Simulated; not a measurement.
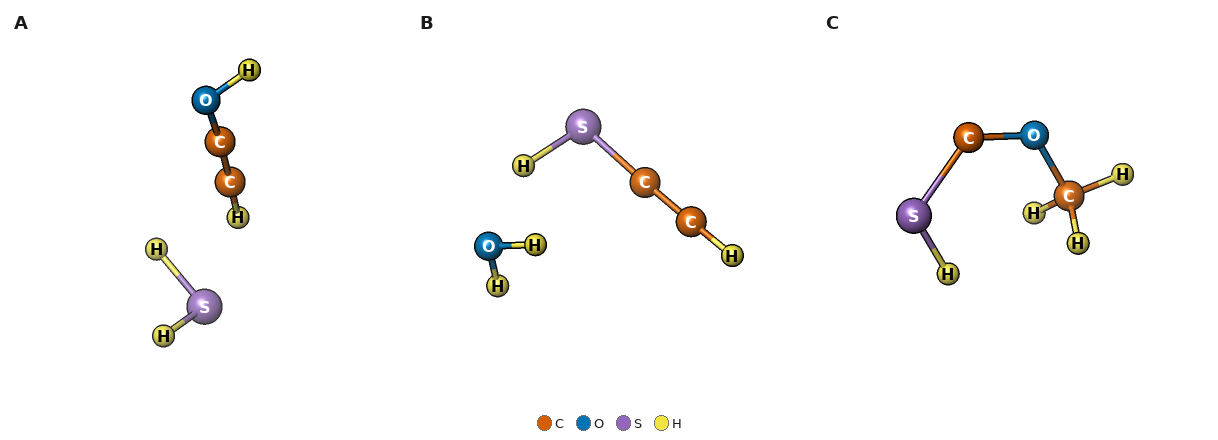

3 stationary structures of one formula. Geometries: PBE-D4/def2-SVP. Electronic energies: PBE-D4/def2-SVP, without zero-point energy. No frequency run is at hand to confirm each as a minimum. Each is one conformer, not always the lowest.

> Which is lowest in energy, and by how much?

B is lowest (C1); C lies 0.330 eV above it, A lies 0.484 eV above it.

Time and hardware: 3 timed runs behind this (inputs of 8 atoms) took 15 to 72 s of wall time each, on 2 threads of Arm Neoverse V1 or Arm Neoverse V2. The hosts were shared, so the times are rough. The program was a development build.
